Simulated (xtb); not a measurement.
## Geometry relaxation, with input and output: C2H6CuN (part 1 of 3)

System: C2H6CuN, SMILES C[N](C)[Cu].
Method: GFN-FF, ALPB solvent nitromethane (xtb 6.7.1).

The geometry comes from this level: PBE0-D4/def2-TZVP.

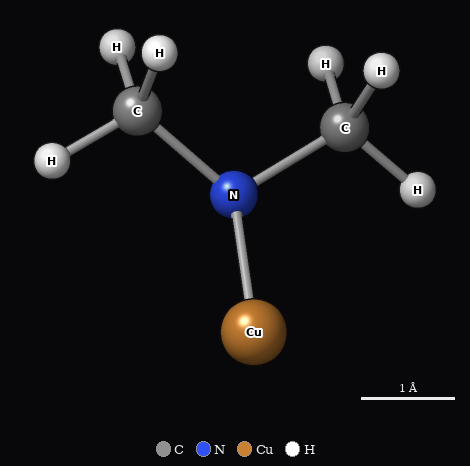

The input geometry (ball-and-stick view, seen at a tilt). Sticks mark near contacts.

Input (mol.json):
```
{"schema_name": "qcschema_molecule", "schema_version": 2, "symbols": ["C", "N", "C", "Cu", "H", "H", "H", "H", "H", "H"], "geometry": [-0.3836144, 1.92619784, -1.10926924, -0.67538812, -0.75645737, -0.73982778, 1.08659252, -1.65653392, 1.13194595, -3.93856719, -1.90635571, -0.4374716, -1.67883269, 2.62067219, -2.56001198, -0.66404976, 3.08157639, 0.60698003, 1.55467768, 2.32341827, -1.76897263, 0.91406053, -3.69781608, 1.39253918, 0.90971416, -0.75362278, 3.00598735, 3.03244351, -1.27802178, 0.48376989], "molecular_charge": 0, "molecular_multiplicity": 1}
```

Command:
```bash
xtb mol.json --alpb nitromethane --ohess vtight --gfnff --parallel 1 > out.txt
```

Output:
```
* xtb version 6.7.1
   ID    Z sym.   atoms
    1    6 C      1, 3
    2    7 N      2
    3   29 Cu     4
    4    1 H      5-10

           -------------------------------------------------
          |                Calculation Setup                |
           -------------------------------------------------

          program call               : xtb mol.json --alpb nitromethane --ohess vtight --gfnff --parallel 1
          coordinate file            : mol.json
          omp threads                :                     1

          ==================== Thresholds ====================
          CN  :   150.00000
          rep :   500.00000
          disp:  2500.00000
          HB1 :   250.00000
          HB2 :   450.00000

          Pauling EN used:
          Z : 1  EN :  2.20
          Z : 6  EN :  2.55
          Z : 7  EN :  3.04
          Z :29  EN :  1.90
          electric field strengths (au): 0.000

           -------------------------------------------------
          |           Force Field Initialization            |
           -------------------------------------------------

          distances ...
          ----------------------------------------
          generating topology and atomic info file ...
          pair mat ...
          computing topology distances matrix with Floyd-Warshall algo ...
          making topology EEQ charges ...
          #fragments for EEQ constrain: 1
          ----------------------------------------
          generating topology and atomic info file ...
          pair mat ...
          computing topology distances matrix with Floyd-Warshall algo ...
          making topology EEQ charges ...
          #fragments for EEQ constrain: 1
          rings ...
          # BATM   42
          # H in HB   0

  atom   neighbors  erfCN metchar sp-hybrid imet pi  qest     coordinates
    1  C       4    3.51   0.00         3    0    0  -0.011   -0.383614    1.926198   -1.109269
    2  N       3    2.77   0.00         2    0    0  -0.232   -0.675388   -0.756457   -0.739828
    3  C       4    3.51   0.00         3    0    0  -0.011    1.086593   -1.656534    1.131946
    4  Cu      1    1.01   0.15         2    2    0   0.177   -3.938567   -1.906356   -0.437472
    5  H       1    0.97   0.00         0    0    0   0.013   -1.678833    2.620672   -2.560012
    6  H       1    0.97   0.01         0    0    0   0.013   -0.664050    3.081576    0.606980
    7  H       1    0.97   0.01         0    0    0   0.013    1.554678    2.323418   -1.768973
    8  H       1    0.97   0.00         0    0    0   0.013    0.914061   -3.697816    1.392539
    9  H       1    0.97   0.01         0    0    0   0.013    0.909714   -0.753623    3.005987
   10  H       1    0.97   0.01         0    0    0   0.013    3.032444   -1.278022    0.483770

          #atoms :   10
          #bonds :   9
          #angl  :   15
          #tors  :   13
          #nmol  :   1
          #optfrag :   1
           -------------------------------------------------
          |                   G F N - F F                   |
          |          A general generic force-field          |
          |                  Version 1.0.3                  |
           -------------------------------------------------
      * Solvation model:               ALPB
        Solvent                        nitromethane
        Parameter file                 internal GFN-FF/ALPB
        Dielectric constant                3.6562E+01
        Reference state                gsolv [1 M gas/solution]
        Free energy shift                 -1.1528E-04 Eh      -7.2342E-02 kcal/mol
        Temperature                        2.9815E+02 K
        Density                            1.1400E+00 kg/L
        Solvent mass                       6.1040E+01 g/mol
        Interaction kernel             P16
        Born radius scaling (c1)           1.8228E+00
        Born radii integrator          GBOBC
        Born offset                        0.0000E+00 a0       0.0000E+00 AA
        H-bond correction              true
        Ion screening                  false
        Surface tension                    1.0000E-05 Eh       1.5569E+01 dyn/cm
        Grid points                               230 per atom
          Number of HB bonds (bound hydrogen)     0
          Number of HB bonds (unbound hydrogen)   0
          Number of XB bonds                      0

 E+G (total)                   0 d,  0 h,  0 min,  0.000 sec
 distance/D3 list               ...        0 min,  0.000 sec (  0.508%)
 non bonded repulsion           ...        0 min,  0.000 sec (  6.074%)
 dCN                            ...        0 min,  0.000 sec (  2.078%)
 EEQ energy and q               ...        0 min,  0.000 sec (  5.187%)
 D3                             ...        0 min,  0.000 sec (  7.254%)
 EEQ gradient                   ...        0 min,  0.000 sec (  9.424%)
 bonds                          ...        0 min,  0.000 sec (  4.864%)
 bend and torsion               ...        0 min,  0.000 sec (  7.312%)
 bonded ATM                     ...        0 min,  0.000 sec (  3.883%)
 HB/XB (incl list setup)        ...        0 min,  0.000 sec (  4.637%)
 GBSA                           ...        0 min,  0.000 sec ( 53.382%)

         :::::::::::::::::::::::::::::::::::::::::::::::::::::
         ::                     SUMMARY                     ::
         :::::::::::::::::::::::::::::::::::::::::::::::::::::
         :: total energy              -1.394287930351 Eh    ::
         :: total w/o Gsolv           -1.386919566784 Eh    ::
         :: total w/o Gsasa/hb        -1.387515236547 Eh    ::
         :: gradient norm              0.064965337884 Eh/a0 ::
         ::.................................................::
         :: bond energy               -1.439914976048 Eh    ::
         :: angle energy               0.003635124481 Eh    ::
         :: torsion energy             0.011567201839 Eh    ::
         :: repulsion energy           0.056704602887 Eh    ::
         :: electrostat energy        -0.014348116638 Eh    ::
         :: dispersion energy         -0.004317667331 Eh    ::
         :: HB energy                  0.000000000000 Eh    ::
         :: XB energy                  0.000000000000 Eh    ::
         :: bonded atm energy         -0.000245735976 Eh    ::
         :: external energy            0.000000000000 Eh    ::
         :: -> Gsolv                  -0.007368363567 Eh    ::
         ::    -> Gborn               -0.000595669763 Eh    ::
         ::    -> Gsasa               -0.006653262185 Eh    ::
         ::    -> Ghb                 -0.000004147829 Eh    ::
         ::    -> Gshift              -0.000115283789 Eh    ::
         :: add. restraining           0.000000000000 Eh    ::
         :: total charge               0.000000000000 e     ::
         :::::::::::::::::::::::::::::::::::::::::::::::::::::

      -----------------------------------------------------------
     |                   =====================                   |
     |                        A N C O P T                        |
     |                   =====================                   |
     |               Approximate Normal Coordinate               |
     |                Rational Function Optimizer                |
      -----------------------------------------------------------
      -----------------------------------------------------------
     |                   =====================                   |
     |                        A N C O P T                        |
     |                   =====================                   |
     |               Approximate Normal Coordinate               |
     |                Rational Function Optimizer                |
      -----------------------------------------------------------

          ...................................................
          :                      SETUP                      :
          :.................................................:
          :   optimization level         verytight          :
          :   max. optcycles                   200          :
          :   ANC micro-cycles                  20          :
          :   degrees of freedom                24          :
          :.................................................:
          :   RF solver                   davidson          :
          :   write xtbopt.log                true          :
          :   linear?                        false          :
          :   energy convergence         0.1000000E-06 Eh   :
          :   grad. convergence          0.2000000E-03 Eh/α :
          :   maxmium RF displ.          1.0000000          :
          :   Hlow (freq-cutoff)         0.1000000E-01      :
          :   Hmax (freq-cutoff)         5.0000000          :
          :   S6 in model hess.         20.0000000          :
          ...................................................

generating ANC from exact Hessian ...
Using GFN-FF Lindh-Hessian
 Shifting diagonal of input Hessian by    2.6675981821386238E-003
 Lowest  eigenvalues of input Hessian
    0.000000    0.000000    0.000000    0.000000    0.000000    0.000000
    0.010000    0.020563    0.031318    0.046800    0.057644    0.128397
    0.144117    0.152899    0.223150    0.238861    0.243594    0.255622
 Highest eigenvalues
    1.357919    1.359352    1.400771    1.443174    1.774236    1.839041

........................................................................
.............................. CYCLE    1 ..............................
........................................................................
 * total energy  :    -1.3942879 Eh     change        0.0000000E+00 Eh
   gradient norm :     0.0649653 Eh/α   predicted     0.0000000E+00 (   0.00%)
   displ. norm   :     0.2900876 α      lambda       -0.7724413E-02
   maximum displ.:     0.2500469 α      in ANC's #3, #4, #5, ...

........................................................................
.............................. CYCLE    2 ..............................
........................................................................
 * total energy  :    -1.4003715 Eh     change       -0.6083550E-02 Eh
   gradient norm :     0.0421469 Eh/α   predicted    -0.4187211E-02 ( -31.17%)
   displ. norm   :     0.3357317 α      lambda       -0.6346163E-02
   maximum displ.:     0.2456878 α      in ANC's #3, #4, #5, ...

........................................................................
.............................. CYCLE    3 ..............................
........................................................................
 * total energy  :    -1.4043477 Eh     change       -0.3976207E-02 Eh
   gradient norm :     0.0174859 Eh/α   predicted    -0.3530744E-02 ( -11.20%)
   displ. norm   :     0.1628941 α      lambda       -0.1014954E-02
   maximum displ.:     0.1166105 α      in ANC's #4, #3, #2, ...

........................................................................
.............................. CYCLE    4 ..............................
........................................................................
 * total energy  :    -1.4050324 Eh     change       -0.6847162E-03 Eh
   gradient norm :     0.0098889 Eh/α   predicted    -0.5209440E-03 ( -23.92%)
   displ. norm   :     0.1386813 α      lambda       -0.4430518E-03
   maximum displ.:     0.1108372 α      in ANC's #4, #2, #6, ...

........................................................................
.............................. CYCLE    5 ..............................
........................................................................
 * total energy  :    -1.4053423 Eh     change       -0.3099226E-03 Eh
   gradient norm :     0.0068832 Eh/α   predicted    -0.2257866E-03 ( -27.15%)
   displ. norm   :     0.1290308 α      lambda       -0.2812080E-03
   maximum displ.:     0.1026109 α      in ANC's #4, #2, #6, ...

........................................................................
.............................. CYCLE    6 ..............................
........................................................................
 * total energy  :    -1.4055324 Eh     change       -0.1901160E-03 Eh
   gradient norm :     0.0064573 Eh/α   predicted    -0.1429449E-03 ( -24.81%)
   displ. norm   :     0.0812474 α      lambda       -0.1536715E-03
   maximum displ.:     0.0597723 α      in ANC's #4, #2, #12, ...

........................................................................
.............................. CYCLE    7 ..............................
........................................................................
 * total energy  :    -1.4056367 Eh     change       -0.1042360E-03 Eh
   gradient norm :     0.0048162 Eh/α   predicted    -0.7734370E-04 ( -25.80%)
   displ. norm   :     0.0434853 α      lambda       -0.7913222E-04
   maximum displ.:     0.0229471 α      in ANC's #4, #5, #2, ...
```

The xtb run behind this (10 atoms in its input) took 0.03 s of wall time on one thread of Intel Xeon 6975P-C (Granite Rapids). The host was shared with other jobs.
